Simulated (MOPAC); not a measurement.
# [P5]− (SMILES p1pp[p-]p1): PM6-ORG (photon energies (0, 1.17) eV)

What is the energy difference between two shapes of [P5]− at PM6-ORG (photon energies (0, 1.17) eV)? 

The calculation is run with MOPAC 23.2.5.

6 further runs of the same task are left out: 6 set aside as unsound or not needed.

### Step 1. The structure to begin with

[P5]− has 5 atoms, charge -1, and is taken as a singlet. As SMILES, `p1pp[p-]p1`. The shape is that of a GFN2-xTB optimisation.

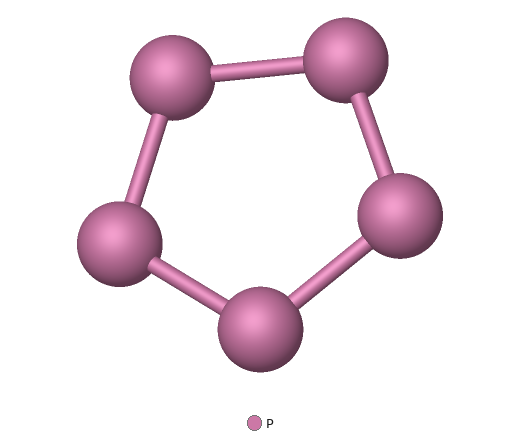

Viewed from a chosen angle; phosphorus pink.

### Step 2. The response to a field at PM6-ORG (photon energies (0, 1.17) eV)

input.mop reads:

```
PM6-ORG 1SCF SINGLET POLAR(E=(0.0,1.17)) CHARGE=-1 AUX(PRECISION=9) THREADS=1
job P5

P      0.045680     1.452700     1.028120
P     -1.232390    -0.186900     1.271250
P     -0.807520    -1.567790    -0.242790
P      0.733620    -0.782510    -1.420750
P      1.260610     1.084500    -0.635830
```

The run is started by

```
mopac input.mop
```

input.out:

```text
MOPAC v23.2.5
PM6-ORG CALCULATION RESULTS
[...]
           Empirical Formula: P5  =     5 atoms
      MOLECULAR POINT GROUP   :   D5h
[...]
     SCF FIELD WAS ACHIEVED
[...]
          FINAL HEAT OF FORMATION =         -1.42298 KCAL/MOL =      -5.95374 KJ/MOL
          COSMO AREA              =        139.50 SQUARE ANGSTROMS
          COSMO VOLUME            =        137.04 CUBIC ANGSTROMS
          IONIZATION POTENTIAL    =          4.622740 EV
          HOMO LUMO ENERGIES (EV) =         -4.623  3.612
          NO. OF FILLED LEVELS    =         13
          MOLECULAR WEIGHT        =        154.8688         POINT GROUP:  D5h
[...]
                             CARTESIAN COORDINATES
   1    P        0.045680000     1.452700000     1.028120000
   2    P       -1.232390000    -0.186900000     1.271250000
   3    P       -0.807520000    -1.567790000    -0.242790000
   4    P        0.733620000    -0.782510000    -1.420750000
   5    P        1.260610000     1.084500000    -0.635830000
           Empirical Formula: P5  =     5 atoms
      MOLECULAR POINT GROUP   :   D5h
[...]
              NET ATOMIC CHARGES AND DIPOLE CONTRIBUTIONS
  ATOM NO.   TYPE          CHARGE      No. of ELECS.   s-Pop       p-Pop       d-Pop
    1          P          -0.200036        5.2000     1.84502     3.32250     0.03251
    2          P          -0.199973        5.2000     1.84501     3.32245     0.03251
    3          P          -0.200007        5.2000     1.84493     3.32255     0.03253
    4          P          -0.200017        5.2000     1.84493     3.32256     0.03253
    5          P          -0.199967        5.2000     1.84498     3.32247     0.03252
 DIPOLE           X         Y         Z       TOTAL
 POINT-CHG.    -0.000     0.000     0.000     0.000
 HYBRID        -0.000     0.000     0.000     0.000
 SUM           -0.000     0.000     0.000     0.000
[...]
 * JOB ENDED NORMALLY *
[...]
```

Wall time 0.26 s (1 thread of Intel Xeon Platinum 8375C at 2.90GHz (Ice Lake), shared host).

### Step 3. The distorted shape at the same level

calc.mop reads:

```
PM6-ORG 1SCF CHARGE=-1 POLAR(E=(0.0,1.17)) AUX(PRECISION=6) T=10M THREADS=1
polarizability of P5

P     -0.130574     1.382977     1.053608
P     -1.407078    -0.371875     1.177441
P     -0.843503    -1.777226    -0.288202
P      0.669954    -0.932279    -1.479561
P      1.270780     1.198487    -0.443067
```

The run is started by

```
mopac calc.mop
```

calc.out:

```text
MOPAC v23.2.5
PM6-ORG CALCULATION RESULTS
[...]
           Empirical Formula: P5  =     5 atoms
      MOLECULAR POINT GROUP   :   Cs
[...]
     SCF FIELD WAS ACHIEVED
[...]
          FINAL HEAT OF FORMATION =         32.90760 KCAL/MOL =     137.68538 KJ/MOL
          COSMO AREA              =        142.89 SQUARE ANGSTROMS
          COSMO VOLUME            =        141.20 CUBIC ANGSTROMS
          IONIZATION POTENTIAL    =          3.801989 EV
          HOMO LUMO ENERGIES (EV) =         -3.802  3.184
          NO. OF FILLED LEVELS    =         13
          MOLECULAR WEIGHT        =        154.8688         POINT GROUP:  Cs
[...]
              NET ATOMIC CHARGES AND DIPOLE CONTRIBUTIONS
  ATOM NO.   TYPE          CHARGE      No. of ELECS.   s-Pop       p-Pop       d-Pop
    1          P          -0.173282        5.1733     1.84252     3.30005     0.03072
    2          P          -0.252729        5.2527     1.86153     3.36198     0.02922
    3          P          -0.154409        5.1544     1.84266     3.28120     0.03055
    4          P          -0.231165        5.2312     1.89154     3.31482     0.02481
    5          P          -0.188416        5.1884     1.88807     3.27552     0.02482
 DIPOLE           X         Y         Z       TOTAL
 POINT-CHG.     0.125     0.089    -0.029     0.156
 HYBRID         0.146     0.007    -0.142     0.204
 SUM            0.271     0.095    -0.172     0.335
[...]
          CARTESIAN COORDINATES
    NO.       ATOM         X         Y         Z
     1         P        1.5419    0.9615   -0.0226
     2         P       -0.4966    1.7157   -0.0191
     3         P       -1.8586    0.1094    0.0533
     4         P       -0.7775   -1.6912   -0.0603
     5         P        1.5907   -1.0953    0.0487
 ENERGY OF "REORIENTED" SYSTEM WITHOUT FIELD:       32.9075951637
[...]
 * JOB ENDED NORMALLY *
[...]
```

It took 0.46 s on 1 thread of Intel Xeon Platinum 8375C at 2.90GHz (Ice Lake), shared host.

### Step 4. What came out

At PM6-ORG (photon energies (0, 1.17) eV):

| quantity | value |
| --- | --- |
| first shape: HOMO energy | -4.62 eV |
| first shape: LUMO energy | 3.61 eV |
| first shape: HOMO–LUMO gap | 8.23 eV |
| first shape: heat of formation | -1.4 kcal/mol |
| first shape: mean static polarisability | 97.6 bohr³ |
| distorted shape: HOMO energy | -3.80 eV |
| distorted shape: LUMO energy | 3.18 eV |
| distorted shape: HOMO–LUMO gap | 6.99 eV |
| distorted shape: heat of formation | 32.9 kcal/mol |
| distorted shape: mean static polarisability | 110.6 bohr³ |
| energy change with the atoms displaced | 1.489 eV |

In words: With the atoms displaced the energy rises by 1.49 eV (34 kcal/mol). The first shape isn't relaxed at this level, so the change isn't measured from a minimum.
